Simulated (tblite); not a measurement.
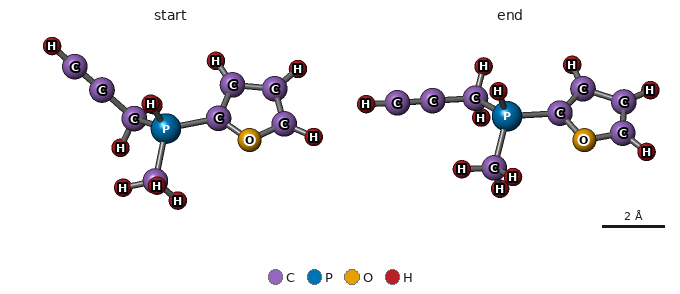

The structure of C₈H₁₀OP (charge +1) before (left) and after (right) a relaxation, at one scale.

The picture is a ball-and-stick view, seen at a tilt.

These are results of tblite, GFN2-xTB geometry optimisation, gas phase, not measurements. 

Q: What changed between the two?

A: An H atom moves most after the best rigid fit: 2.07 Å. By element the largest moves are H 2.07 Å, C 1.31 Å, P 0.40 Å, O 0.22 Å. Among the contacts that change: C–O 1.300 → 1.357 Å, C–O 1.304 → 1.332 Å, C–C 1.381 → 1.408 Å, H–P 1.412 → 1.385 Å. Bond angles that change, for instance: P–C–O 126.7° → 114.9°, P–C–C 123.8° → 134.9°, C–P–C 105.8° → 112.1°. Among other motions, torsion angles change about C–P by about 55°, C–P by about 30°. Over 178 geometry steps the energy falls by 0.499 eV. Cost: 1.5 s on 1 thread of Arm Neoverse V1, on a shared host.
